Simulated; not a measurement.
# Calculations on GaH$_{3}$O

### Relaxation

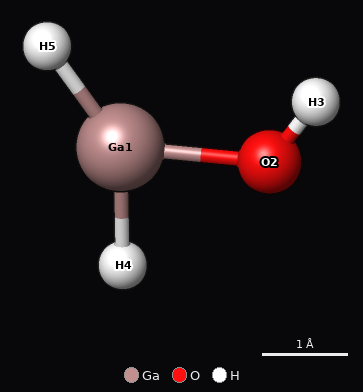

Starting structure of GaH₃O. A ball-and-stick model, seen at a tilt.

The run was meant to prepare an end point of a later path (reaction) calculation, from a guessed geometry; whether the relaxed structure still is that end point isn't judged here.

Level of theory: RKS PBE0/def2-mTZVP.

Input file:
```yaml
crystal:
  periodic: [false, false, false]
  atoms:
    - { symbol: Ga, position_ang: [0.309525, -0.000757, -0.078244] }
    - { symbol: O, position_ang: [0.85329, -0.151311, 1.610041] }
    - { symbol: H, position_ang: [0.215124, -0.22, 2.329904] }
    - { symbol: H, position_ang: [1.817997, 0.095833, -0.418079] }
    - { symbol: H, position_ang: [-1.150636, -0.005165, -0.615222] }
basis:
  gaussian: { orbitals: def2-mTZVP }
hamiltonian:
  xc: pbe0
relax:
  f_tol: 0.03
  max_steps: 50
```

Launched with:
```bash
dft run input.yaml --threads 1 --pin off --max-ram 2048MiB --backend cpu --events-out ev --progress --plain --runs-dir out
```

Question: Predict the outcome.

Answer: The largest move after the best rigid fit is that of H4, 0.40 Å. By element the largest moves are H 0.40 Å, Ga 0.20 Å, O 0.18 Å. Near-neighbour distances that change, for instance: Ga1–H5 1.556 → 1.570 Å, Ga1–O2 1.780 → 1.791 Å, Ga1–H4 1.549 → 1.559 Å. Among the angles between lasting bonds that change: O2–Ga1–H4 85.2° → 113.3°, H4–Ga1–H5 147.0° → 128.9°, O2–Ga1–H5 127.9° → 117.8°. The energy falls by 0.412 eV in 5 geometry steps. The largest force component goes from 1.2 to 0.026 eV/Å.

The structure at the end:

```xyz
5

Ga    0.4846   -0.0018    0.0214
O     0.7855   -0.1572    1.7799
H    -0.0092   -0.2386    2.3164
H     1.7906    0.1278   -0.8191
H    -1.0062   -0.0116   -0.4703
```

The end point in the same view:

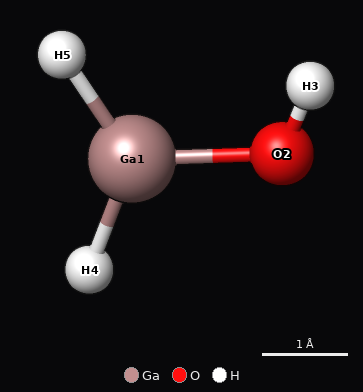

### Relaxation

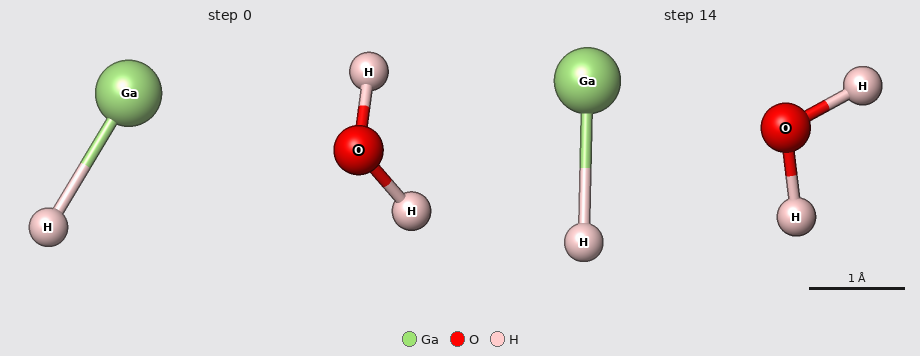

The structure of GaH3O before (left) and after (right) a relaxation, at one scale.

Style: ball-and-stick. Shown at a tilt.

The run was meant to prepare an end point of a later path (reaction) calculation, from a guessed geometry; whether the relaxed structure still is that end point isn't judged here.

These are results of an electronic-structure code, RKS PBE0/def2-mTZVP, not measurements. Set-up: no spin polarisation; force threshold 0.03 eV/Å; at most 50 steps.

Question: Describe what moved and what it gained.

Answer: The energy falls by 4.71 kcal/mol in 13 accepted moves (14 points after the start). The largest force component goes from 0.7 to 0.013 eV/Å. The line search rejected the trial step at point 1 of the run, counted from 0. The atom that moves furthest after the best rigid fit is an H atom (0.81 Å). Largest moves by element: H 0.81 Å, O 0.50 Å, Ga 0.30 Å. Some distances before and after: Ga–O 2.982 → 2.407 Å, Ga–H 1.676 → 1.705 Å, H–O 0.984 → 0.964 Å. Bond angles that change, for instance: H–O–H 104.1° → 106.8°. The run took 34 s on 1 thread of Arm Neoverse V1 (shared host), peak memory 0.12 GiB.

Limits of the set-up: the start holds two separate molecules, 2.8 Å apart at their closest, whose relative position is a soft coordinate and is computed without a dispersion correction.

### Path

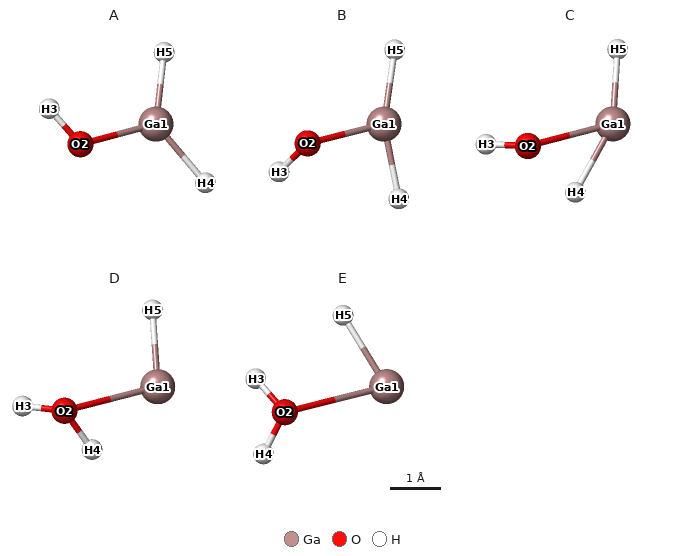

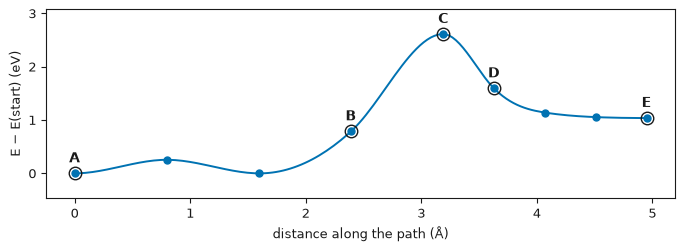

A search for the minimum-energy path of GaH₃O by the nudged elastic band. Images are numbered from 0 (start) to 8 (end). Frames A to E are images 0, 3, 4, 5, 8. A ball-and-stick model, seen at a tilt.

These are results of RKS PBE0/def2-mTZVP, not measurements. Set-up: 7 movable images; climbing image; force threshold 0.05 eV/Å; iteration limit 60; starting path through a guess of the saddle point.

Read off the barrier and say what moves.

Answer. The path has more than one stage, and so few images may leave a stage unresolved. Breaking: Ga1–H4 (1.56 → 1.66 at the top → 3.01 Å). Forming: O2–H4 (2.80 → 1.42 at the top → 0.96 Å). The highest point, image 4, lies 2.61 eV above the start and 1.58 eV above the end; the end is at +1.04 eV relative to the start. The profile has 2 maxima (images 1, 4) with a dip at image 2 (0.00 eV), so the process runs in steps. The band converged in 12 iterations. The largest component of the band force went from 7.7 to 0.04 eV/Å. The climbing image converged on the top of the path. Its vibrational analysis gives one imaginary mode (1457i cm⁻¹), as a transition state must have.
